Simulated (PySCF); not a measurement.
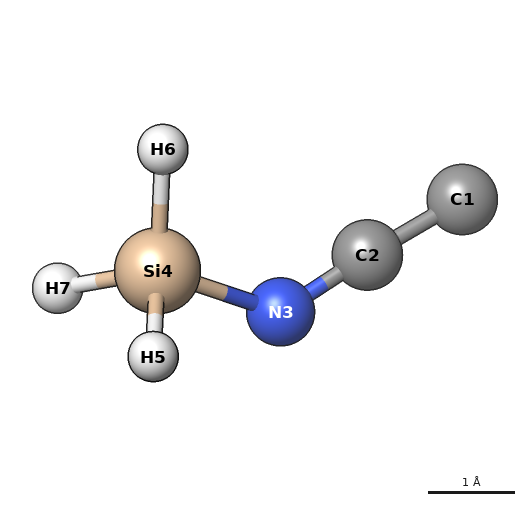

The atoms are numbered. The computed structure is the end point of a PBE-D4/def2-SVP optimisation. No frequency run is at hand to confirm it as a minimum.

Give these bond angles: C1–C2–N3, C2–N3–Si4, N3–Si4–H5, N3–Si4–H6, N3–Si4–H7, H5–Si4–H6, H5–Si4–H7, H6–Si4–H7.

```csv
angle,degrees
C1–C2–N3,176.2
C2–N3–Si4,130.0
N3–Si4–H5,104.6
N3–Si4–H6,113.7
N3–Si4–H7,104.4
H5–Si4–H6,111.8
H5–Si4–H7,110.1
H6–Si4–H7,111.8
```

Timing: the run behind this (7 atoms in its input) needed 12 min of wall time on 2 threads of AMD EPYC 7B13. The host was shared, so the time is rough.
